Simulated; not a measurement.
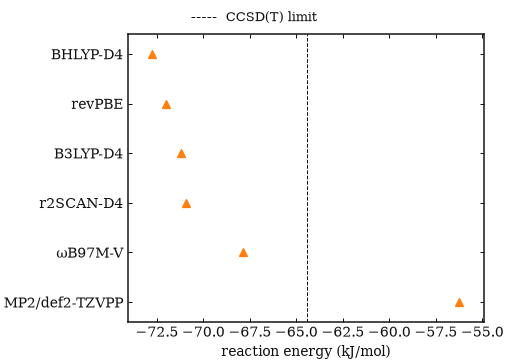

Electronic reaction energy of CH₄FNZn ([NH2][Zn][CH2]F) + HF (F) → CH₂F₂Zn (F[CH2][Zn][F]) + NH₃ (N) (SMILES in brackets) at several levels (functionals in def2-TZVPP unless a basis is named), isolated molecules at PBE0-D4 triple-zeta geometries, minima by their frequencies, no zero-point or thermal terms. The line is frozen-core CCSD(T) at the basis limit (MP2 extrapolated from triple and quadruple zeta, plus CCSD(T) less MP2 in a smaller set). Choice of cores on heavy atoms: Zn/Cu 3s3p. No dispersion term is added to revPBE. The distance of MP2/def2-TZVPP to the limit includes basis error.

### What do zero-point energy and temperature add?

Zero-point change 6.9 kJ/mol; at 298.15 K and 1 bar the CCSD(T) limit plus thermal terms gives an enthalpy of reaction of −59.6 and a free energy of −57.9 kJ/mol (harmonic PBE0-D4 modes, ideal gas).

### What range do the values span, the line included?

From −72.8 kJ/mol (BHLYP-D4) to −56.2 kJ/mol (MP2/def2-TZVPP).

Known limits of this run: no scalar relativity up to krypton; one conformer of each flexible molecule.
